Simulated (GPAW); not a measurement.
ZrSe2 (1T monolayer), treated twice.

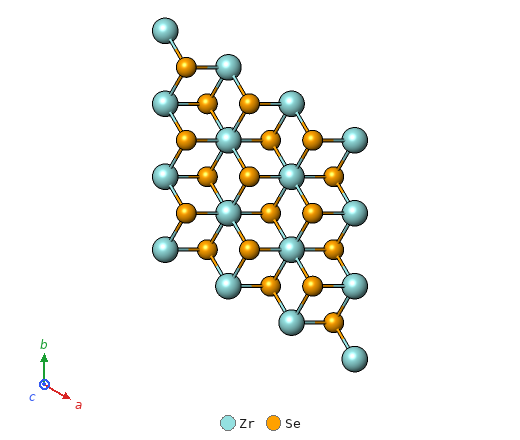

The structure (zirconium light teal, selenium orange). 3×3×1 cells are drawn. Some periodic images of atoms are drawn too.

The cell holds 3 atoms: 1 Zr and 2 Se. Cell: a = 3.711 Å, b = 3.711 Å, c = 14.500 Å, α = 90.0°, β = 90.0°, γ = 120.0°. Vacuum lies along c.

```xyz
3
Lattice="3.7110 0.0000 0.0000 -1.8555 3.2138 0.0000 0.0000 0.0000 14.5000" Properties=species:S:1:pos:R:3
Zr    0.0000    0.0000    7.2500
Se    0.0000    2.1426    8.8118
Se    1.8555    1.0713    5.6882
```

The structure was relaxed with LDA. The runs that relaxed it are not among those shown.

The first (GPAW, one-shot HSE06 on LDA, PAW, 9×9×1 mesh, static) moved the gap on the mesh from 0.32 eV to 1.21 eV.

**Question.** What gap does the second give (GPAW, one-shot PBE0 on LDA, PAW, 9×9×1 mesh, static)?

1.81 eV, that is +0.59 eV from the first. A hybrid holds a fixed share of exchange, and no screening is computed.

Measured cost of this study's runs, whether or not they are used above (GPAW, ZrSe2, 3 atoms, k-mesh 9×9×1, cutoff 450 eV), all on 4 MPI ranks of Arm Neoverse V1, shared host:

| run | level | wall time |
| --- | --- | --- |
| SCF | LDA | 7 s |
| hybrid levels | HSE06 on LDA | 5.4 s |
| hybrid levels | PBE0 on LDA | 5.3 s |

Each time is that of one step. Some steps read the files of earlier runs, which need not all be listed here.

[Paths, hosts, dates, memory and timing lines, banners, echoed tables and standing remarks are left out of the program output.]

[Logs are printed without paths, hosts, clocks, repeated set-up lines and the standing remarks that a program may print on its own settings, such as how far it seeks lower states.]

[Runs of the session that timed out or met a known fault of the program may be left out.]

[Hosts, paths, dates, database ids (printed as entryN), source tags and the programs' standing remarks are cut or masked in the printed files.]
